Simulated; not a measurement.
**Run report: C$_{6}$H$_{12}$, single-point calculation**

- system: C$_{6}$H$_{12}$
- method: MP2/def2-SVP, RHF

The geometry comes from this level: PBE0-D4/def2-TZVP.

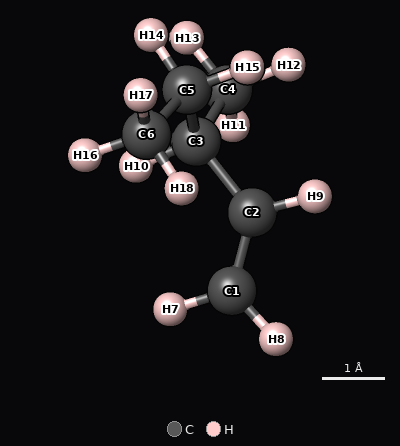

The structure as given in the input (ball-and-stick view, seen at an oblique angle; atoms are numbered from 1 in the order of the input). Bond lengths as drawn: C–C 1.33 to 1.53 Å and C–H 1.08 to 1.10 Å.

Input file
```yaml
crystal:
  periodic: [false, false, false]
  atoms:
    - {symbol: C, position_ang: [-1.315800, 1.817470, -0.694280]}
    - {symbol: C, position_ang: [-0.840960, 0.980370, 0.216650]}
    - {symbol: C, position_ang: [-0.391010, -0.422800, -0.038270]}
    - {symbol: C, position_ang: [-1.240690, -1.404020, 0.763640]}
    - {symbol: C, position_ang: [1.092980, -0.596620, 0.296430]}
    - {symbol: C, position_ang: [2.020100, 0.230750, -0.575050]}
    - {symbol: H, position_ang: [-1.407880, 1.524930, -1.736020]}
    - {symbol: H, position_ang: [-1.631100, 2.821870, -0.435860]}
    - {symbol: H, position_ang: [-0.763320, 1.313470, 1.252510]}
    - {symbol: H, position_ang: [-0.526320, -0.633760, -1.106880]}
    - {symbol: H, position_ang: [-2.298220, -1.313410, 0.507490]}
    - {symbol: H, position_ang: [-1.139200, -1.216750, 1.837070]}
    - {symbol: H, position_ang: [-0.927980, -2.434320, 0.574710]}
    - {symbol: H, position_ang: [1.345170, -1.658490, 0.200800]}
    - {symbol: H, position_ang: [1.246470, -0.342550, 1.352600]}
    - {symbol: H, position_ang: [1.905100, -0.034220, -1.630080]}
    - {symbol: H, position_ang: [3.066080, 0.070280, -0.304280]}
    - {symbol: H, position_ang: [1.806590, 1.297830, -0.481200]}
basis:
  gaussian: {orbitals: def2-SVP}
correlation: {method: mp2, frozen_orbitals: {C: 1, H: 0}}
scf: {omitted_lower_state_checks: [cluster_reference, increment]}
```

Launched with:
```bash
dft run in.yaml --threads 4 --pin off --max-ram 12180MiB --events-out events.jsonl --progress --plain --runs-dir runs
```

What the program printed
```
Functional definition: HF
  name "HF"
  exchange = exact_x
  correlation = 0
these checks for a lower state are left out or cut short: cluster_reference, increment
1496 factors; integrals over basis functions are off by at most 1.5e-3 eV
mean field evaluation 1: about -6363.9291 eV, gradient 3.5e1 eV
mean field evaluation 2: about -6363.9368 eV, gradient 3.5e1 eV
mean field evaluation 4: about -6367.6932 eV, gradient 3.8e0 eV
mean field evaluation 8: about -6367.7387 eV, gradient 1.0e-4 eV
mean field -6367.73872914 eV, -234.0100820876 hartree, gradient 1.5e-6 eV, S^2 0.000000; 0 other end points of the search recorded, 0 dependent functions left out
6 core orbitals not correlated: weight in the atoms' cores, before any rotation towards them, 1.000 or more for the frozen orbitals, at most 0.000 for the correlated occupied ones
reference -6367.73872914 eV, -234.0100820876 hartree; 18, 18 occupied and 120, 120 virtual orbitals, 1496 factors
second order -23.14429324 eV of doubles, -0.00000000 eV of singles
Total energy: -6390.88302238 eV, -234.8606191765 hartree
Checks for a lower state left out: cluster_reference, increment
```

Results in brief

| quantity | value |
| --- | --- |
| outcome | converged |
| total energy | −234.860619 hartree |
| SCF energy | −234.010082 hartree |
| MP2 energy | −234.860619 hartree |
| correlation energy | −0.850537 hartree |
| basis functions | 144 |
| SCF solution under orbital rotations | stable |
| hardware | 4 threads of Arm Neoverse V1, 24 GiB of memory available, shared host |
| wall time | 1.3 s (CPU time 4.7 s) |
| peak memory | 0.3 GiB |
